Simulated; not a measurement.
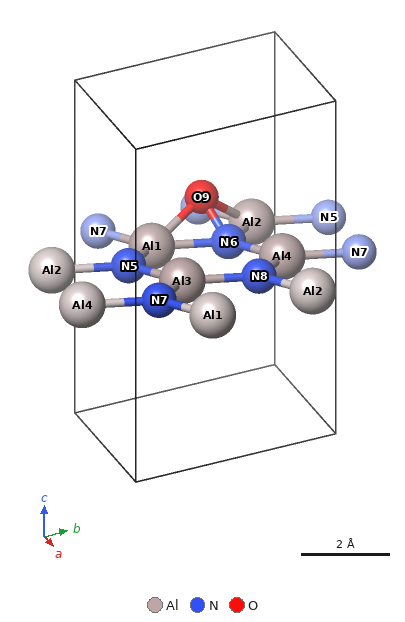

**Figure 1.** The input geometry (ball-and-stick view of the cell of the calculation, with the vacuum cut short, seen slightly off an axis; neighbours outside the cell are drawn fainter; atoms are numbered from 1 in the order of the input). An atom can appear more than once, as a periodic image.

# Geometry relaxation of Al4N4O (part 1 of 3)

- system: Al4N4O (slab, 9 atoms in the cell)
- method: DFT PBE+D3(BJ), scalar-relativistic, plane waves, PAW, PAW set soft_1, spin-polarised

The input holds or restrains some coordinates. Forces given for the steps count only the free coordinates. Figures and captions count atoms from 1; the log counts them from 0 in places.

### Input
```yaml
crystal:
  lattice:
    - [6.2421699915, 1.0e-10, 0.0]
    - [-3.1210849958, 5.4058777873, 0.0]
    - [0.0, 0.0, 15.5]
  atoms:
    - { symbol: Al, position: [0.1666666667, 0.3333333333, 0.2580645161] }
    - { symbol: Al, position: [0.1666666667, 0.8333333333, 0.2580645161] }
    - { symbol: Al, position: [0.6666666667, 0.3333333333, 0.2580645161] }
    - { symbol: Al, position: [0.6666666667, 0.8333333333, 0.2580645161] }
    - { symbol: "N", position: [0.3333333333, 0.1666666667, 0.2580645161] }
    - { symbol: "N", position: [0.3333333333, 0.6666666667, 0.2580645161] }
    - { symbol: "N", position: [0.8333333333, 0.1666666667, 0.2580645161] }
    - { symbol: "N", position: [0.8333333333, 0.6666666667, 0.2580645161] }
    - { symbol: O, position: [0.1666666667, 0.5833333333, 0.3148016409], spin: 2.0 }
basis:
  ecutwfc: 420
kpoints:
  mp_grid: { grid: [6, 6, 1] }
hamiltonian:
  xc: pbe
  pseudopotentials: { kind: paw, paw: { folder: soft_1 } }
  dispersion: d3bj
scf:
  occupations: { method: gaussian, width: 0.05 }
output:
  forces: true
  eigenvalues: true
  populations: true
  write_density: true
  write_potential: true
  elf: true
  volumetric_format: npy
magnetization:
  spin_polarized: true
relax:
  adjacent_minimum: "off"
  f_tol: 0.025
  max_steps: 16
  constraints: [{ sites: [0, 1, 2, 3, 4, 5, 6, 7] }, { sites: [8], fix: xy }]
efield:
  axis: 3
  dipole_correction: true
  ramp_width: 0.04
```

Machine: 1 thread of Intel Xeon (Sapphire Rapids), 32 GiB of memory available, shared host.

Command:
```bash
dft run input.yaml --threads 1 --pin off --max-ram 3072MiB --backend cpu --events-out ev --progress --plain --runs-dir out
```

### Output
```
Engine: dft, x86_64-unknown-linux-gnu
Pseudopotentials: kind: paw
Pseudopotential: Al, paw, valence charge 3, recommended cutoff 420 eV (normal), [file]
Pseudopotential: N, paw, valence charge 5, recommended cutoff 420 eV (normal), [file]
Pseudopotential: O, paw, valence charge 6, recommended cutoff 420 eV (normal), [file]
Functional definition: PBE
  parameter kappa = 0.804
  parameter beta = 0.06672455060314922
  exchange = pbe_x(kappa = kappa, mu = beta*pi^2/3)
  correlation = pbe_c(beta = beta)
Crystal: 9 atoms, lattice volume = 523.038 Å³
Basis set: ecut = 420 eV, 10251 PW (Γ), exchange–correlation on 90×90×216 points (8 copies of the dense FFT grid, shifted against one another)
Bands: 29, of which v1, the nominal top of the filled ones, is band 19 counted from 1 (18 counted from 0)
Symmetry: 2 space group operations
k-points: 13 of 36 (time reversal used)
Non-local potential: Al, projectors of the file, l = 0: 2, l = 1: 2, l = 2: 1
Non-local potential: N, projectors of the file, l = 0: 2, l = 1: 2, l = 2: 1
Non-local potential: O, projectors of the file, l = 0: 2, l = 1: 2, l = 2: 1
PAW form: soft (Blöchl's): semilocal exchange-correlation on the pseudo side does not see the compensation charge
PAW one-centre angular grid: Al, 110 points (default); XC on 64 Gauss nodes
PAW one-centre angular grid: N, 110 points (default); XC on 64 Gauss nodes
PAW one-centre angular grid: O, 110 points (default); XC on 64 Gauss nodes
Initial density: superposition of atomic densities (neutral atoms: chi_scale 0, normalization atom)
Starting moments: Σ|m| = 2 μB on 1 of 9 sites
Initial wavefunctions: pseudopotential atomic-orbital guess
Functional: x = pbe(κ = 0.804, μ = 0.2195149727645171), c = pbe(β = 0.06672455060314922)
SCF iter   1: F=—  HF=-4270.505373 eV  |F-HF|=—  |Δ(HF+E_count)|=         —  Δρ=5.52e-2 (↑4.35e-2 ↓5.52e-2)  dr2=5.01e1  dr2_m=2.95e0  M=0.000 μB ∫|m|=0.351 μB  β_m=0.30  ethr=3.10e-3  p=-0.000 e·Å  D=-6.75e-7 V/Å  ΔV_dip=0.00 eV  dr2_dipole=3.53e-2  V_vac-E_F(+/−)=7.61/7.61 eV  ⟨swp⟩=11.4  Hψ=5049  notcnv=0
efield: sawtooth ramp at fractional position 0.7664 (placed from the atoms, in the widest stretch of the axis that holds none; the zero of the levels goes with the place), width 0.0400; the density the first Hamiltonian is built on has a dipole p = -0.000 e·Å; the dipole correction subtracts the counter field D = -6.75e-7 V/Å, which shifts the + side's vacuum level by +0.00 eV against the − side's; the planar-averaged density in the ramp window peaks in size at 1.9e-6 e/Å³
preconditioner: auto → Resta (q_TF=auto, 1.762 Å⁻¹)  ε∞=1.5  [insulator: Δε(μ)=3.985 eV  Ē_g=14.007 eV  σ=0.050 eV  W_gap=1.00  n_scr=50 (ndim 8)  ℏωp=9.7 eV  f_vac=0.652  D(μ)=0.00/eV (n_scr^D=0)  ε∞_Penn≈1.5  vacuum switching on, ρ_ref=1.4e-2 e/Å³]
spin=Collinear: Resta preconditioning applied to the charge; magnetization (m = ρ↑ − ρ↓) channel mixes plain (no charge-response kernel on spin).
SCF iter   2: F=—  HF=-4257.274025 eV  |F-HF|=—  |Δ(HF+E_count)|=    1.32e1  Δρ=2.55e-2 (↑1.98e-2 ↓2.55e-2)  dr2=5.13e0  dr2_m=1.55e0  M=0.000 μB ∫|m|=0.292 μB  β_m=0.30  ethr=3.10e-3  p=-0.103 e·Å  D=-3.56e-2 V/Å  ΔV_dip=0.55 eV  dr2_dipole=9.06e-5  V_vac-E_F(+/−)=5.58/5.03 eV  ⟨swp⟩=4.0  Hψ=2298  notcnv=0  defer=55  κ⁻¹=1.0e0(r=1)
SCF iter   3: F=—  HF=-4256.298479 eV  |F-HF|=—  |Δ(HF+E_count)|=   9.76e-1  Δρ=1.59e-2 (↑1.59e-2 ↓1.57e-2)  dr2=9.28e-1  dr2_m=8.35e-1  M=0.000 μB ∫|m|=0.240 μB  β_m=0.30  ethr=3.10e-3  p=-0.112 e·Å  D=-3.88e-2 V/Å  ΔV_dip=0.60 eV  dr2_dipole=2.52e-3  V_vac-E_F(+/−)=4.44/3.84 eV  ⟨swp⟩=3.6  Hψ=1668  notcnv=0  defer=57  κ⁻¹=1.3e-2(r=2)
SCF iter   4: F=—  HF=-4256.234269 eV  |F-HF|=—  |Δ(HF+E_count)|=   6.42e-2  Δρ=1.02e-2 (↑1.02e-2 ↓1.00e-2)  dr2=1.24e-1  dr2_m=4.58e-1  M=0.000 μB ∫|m|=0.185 μB  β_m=0.30  ethr=2.44e-3  p=-0.055 e·Å  D=-1.91e-2 V/Å  ΔV_dip=0.30 eV  dr2_dipole=8.20e-4  V_vac-E_F(+/−)=3.79/3.50 eV  ⟨swp⟩=4.3  Hψ=1509  notcnv=0  defer=61  κ⁻¹=1.9e-3(r=3)
SCF iter   5: F=—  HF=-4256.306256 eV  |F-HF|=—  |Δ(HF+E_count)|=   7.20e-2  Δρ=7.54e-3 (↑7.54e-3 ↓7.08e-3)  dr2=7.92e-3  dr2_m=2.53e-1  M=0.000 μB ∫|m|=0.144 μB  β_m=0.30  ethr=3.28e-4  p=-0.066 e·Å  D=-2.27e-2 V/Å  ΔV_dip=0.35 eV  dr2_dipole=6.46e-5  V_vac-E_F(+/−)=3.56/3.21 eV  ⟨swp⟩=4.5  Hψ=1536  notcnv=0  defer=61  κ⁻¹=5.3e-4(r=4)
SCF iter   6: F=—  HF=-4256.351856 eV  |F-HF|=—  |Δ(HF+E_count)|=   4.56e-2  Δρ=5.45e-3 (↑5.45e-3 ↓5.45e-3)  dr2=1.90e-3  dr2_m=1.42e-1  M=0.000 μB ∫|m|=0.112 μB  β_m=0.30  ethr=2.09e-5  p=-0.071 e·Å  D=-2.45e-2 V/Å  ΔV_dip=0.38 eV  dr2_dipole=4.78e-6  V_vac-E_F(+/−)=3.62/3.24 eV  ⟨swp⟩=2.3  Hψ=1397  notcnv=0  defer=61  κ⁻¹=4.0e-5(r=5)
SCF iter   7: F=—  HF=-4256.377375 eV  |F-HF|=—  |Δ(HF+E_count)|=   2.55e-2  Δρ=4.09e-3 (↑4.09e-3 ↓4.07e-3)  dr2=2.58e-4  dr2_m=7.98e-2  M=0.000 μB ∫|m|=0.087 μB  β_m=0.30  ethr=5.01e-6  p=-0.073 e·Å  D=-2.54e-2 V/Å  ΔV_dip=0.39 eV  dr2_dipole=5.32e-6  V_vac-E_F(+/−)=3.63/3.23 eV  ⟨swp⟩=2.2  Hψ=1215  notcnv=0  defer=61
Mixer restart at iter 7: flushing history
spin-set hold released at iteration 7 (site moments contracting): the magnetisation degrees of freedom join the quasi-Newton model from the next iteration; the mixer history was flushed
SCF iter   8: F=—  HF=-4256.391060 eV  |F-HF|=—  |Δ(HF+E_count)|=   1.37e-2  Δρ=3.08e-3 (↑3.07e-3 ↓3.08e-3)  dr2=1.07e-4  dr2_m=4.52e-2  M=0.000 μB ∫|m|=0.068 μB  β_m=0.65  ethr=6.79e-7  p=-0.072 e·Å  D=-2.50e-2 V/Å  ΔV_dip=0.39 eV  dr2_dipole=2.02e-7  V_vac-E_F(+/−)=3.64/3.25 eV  ⟨swp⟩=3.0  Hψ=1510  notcnv=0  defer=61
density mixer auto → msr1: gapped (density of states about μ 0.03 of a free-electron gas's, 50 screened modes)
SCF iter   9: F=—  HF=-4256.408814 eV  |F-HF|=—  |Δ(HF+E_count)|=   1.78e-2  Δρ=2.03e-4 (↑2.03e-4 ↓1.48e-4)  dr2=2.90e-4  dr2_m=9.83e-5  M=0.000 μB ∫|m|=0.006 μB  β_m=0.64  ethr=2.83e-7  p=-0.074 e·Å  D=-2.57e-2 V/Å  ΔV_dip=0.40 eV  dr2_dipole=1.89e-5  V_vac-E_F(+/−)=3.67/3.28 eV  ⟨swp⟩=4.0  Hψ=2055  notcnv=0  defer=61
SCF iter  10: F=—  HF=-4256.408852 eV  |F-HF|=—  |Δ(HF+E_count)|=   3.79e-5  Δρ=1.16e-4 (↑8.25e-5 ↓1.16e-4)  dr2=1.11e-4  dr2_m=2.86e-5  M=0.000 μB ∫|m|=0.004 μB  β_m=0.60  ethr=2.83e-7  p=-0.070 e·Å  D=-2.44e-2 V/Å  ΔV_dip=0.38 eV  dr2_dipole=5.64e-6  V_vac-E_F(+/−)=3.67/3.29 eV  ⟨swp⟩=2.5  Hψ=1287  notcnv=0  defer=65
iter 11 did not close the SCF: its close was put off for a magnetic moment that had not settled (scf_convergence_deferred on its scf_iter line)
SCF iter  11: F=-4256.408855 eV  HF=-4256.408854 eV  |F-HF|=7.78e-7  |Δ(HF+E_count)|=   1.96e-6  Δρ=4.78e-5 (↑3.76e-5 ↓4.78e-5)  dr2=7.04e-6  dr2_m=7.74e-6  M=0.000 μB ∫|m|=0.002 μB  β_m=0.79  ethr=4.11e-8  p=-0.071 e·Å  D=-2.47e-2 V/Å  ΔV_dip=0.38 eV  dr2_dipole=5.62e-7  V_vac-E_F(+/−)=3.67/3.29 eV  ⟨swp⟩=24.0  Hψ=8651  notcnv=0
SCF iter  12: F=—  HF=-4256.408865 eV  |F-HF|=—  |Δ(HF+E_count)|=   1.13e-5  Δρ=3.08e-5 (↑3.06e-5 ↓3.08e-5)  dr2=1.97e-5  dr2_m=7.28e-7  M=0.000 μB ∫|m|=0.001 μB  β_m=0.56  ethr=1.85e-8  p=-0.072 e·Å  D=-2.49e-2 V/Å  ΔV_dip=0.39 eV  dr2_dipole=1.33e-7  V_vac-E_F(+/−)=3.67/3.29 eV  ⟨swp⟩=2.0  Hψ=1183  notcnv=0
iter 13 did not close the SCF: its close was put off for a magnetic moment that had not settled (scf_convergence_deferred on its scf_iter line)
SCF iter  13: F=-4256.408861 eV  HF=-4256.408861 eV  |F-HF|=2.45e-7  |Δ(HF+E_count)|=   3.90e-6  Δρ=4.33e-6 (↑3.70e-6 ↓4.33e-6)  dr2=2.96e-7  dr2_m=2.32e-8  M=0.000 μB ∫|m|=0.000 μB  β_m=0.57  ethr=1.85e-8  p=-0.072 e·Å  D=-2.49e-2 V/Å  ΔV_dip=0.39 eV  dr2_dipole=6.79e-9  V_vac-E_F(+/−)=3.67/3.29 eV  ⟨swp⟩=11.6  Hψ=5722  notcnv=0
SCF iter  14: F=-4256.408861 eV  HF=-4256.408861 eV  |F-HF|=1.98e-9  |Δ(HF+E_count)|=   4.87e-8  Δρ=1.03e-6 (↑1.03e-6 ↓8.49e-7)  dr2=3.36e-9  dr2_m=3.58e-9  M=0.000 μB ∫|m|=0.000 μB  ethr=7.79e-10  p=-0.072 e·Å  D=-2.49e-2 V/Å  ΔV_dip=0.39 eV  dr2_dipole=8.57e-15  V_vac-E_F(+/−)=3.67/3.29 eV  ⟨swp⟩=8.0  Hψ=4967  notcnv=0
WARN: the starting moments were not kept: the SCF closed with an absolute magnetisation of 7.3e-5 μB, where they sum to 2 μB in size (1 site). That is at most 0.1 of that sum. Measured as dr2_m measures the in/out step, that magnetisation stands 5.4e-10 eV from none, at or under the dr2_threshold of 1.6e-5 eV: it is no larger than a step whose dr2_m would equal this threshold. The system may hold no moment; this SCF shows only that its start led to no more than that. To try another start: raise the starting moments (crystal.atoms[].spin, magnetization.per_species, magnetization.initial_magnetization, or on a non-collinear deck that types none of these the spinor_matrix: blocks that start its atoms; where the total moment is fixed, keep their sum and leave initial_magnetization as it is; typed ones take the place of any that the run laid by itself, positive ones on a crystal's lanthanoids without a Hubbard term where scf.initial_density.shell_occupations: [] is typed) or, if the notice of its spin-set hold's release reads "site moments contracting" or "site moments show no strong build", lengthen the hold (scf.mixing.spin_hold: { on: { confirm: 4 } }). Each may lead to a state that holds a moment. A second SCF, from the converged charge density, with the starting moments and any scf.initial_density.shell_occupations laid on it anew, would have followed, and was not run: the deck does not ask for one (magnetization.retry_lost_moments is false, the default). To let it run, set magnetization.retry_lost_moments: true and run the deck again, where that key's refused combinations let it; where memory then withholds it, that run's warning says so.
SCF 1 converged in 14 iterations: F = -4256.408861 eV  dr2 = 3.36e-9
  greatest PAW one-centre occupation: 0.873 electrons in one spin orbital (limit 2), on the O atom at site 8 (counted from 0), in its partial waves of l = 0
relax step   1: F+E_penalty+E_count = -4256.40886110 eV  Δ(F+E_penalty+E_count) = +0.000e0 eV  max|allowed force component| = 1.059e1 eV/Å  Δτ_max = 0.0000 Å  (14 SCF iters, dr2 threshold 1.56e-5 eV, accepted)
Initial density: handed on by an earlier stage of this run
Starting moments: Σ|m| = 2 μB on 1 of 9 sites; this step starts from the density that it was given
Initial wavefunctions: those handed on with the density
iter 1 solved again at ethr=5.53e-4 eV; its pass at ethr=3.10e-3 eV (dr2=2.10e-1 eV) is discarded
```

Run time: the PBE+D3(BJ) relaxation behind this (9 atoms in its input) took 3.9 min (wall time) on one thread of Intel Xeon Platinum 8488C (Sapphire Rapids). The machine was shared with other jobs. The program was a development build.
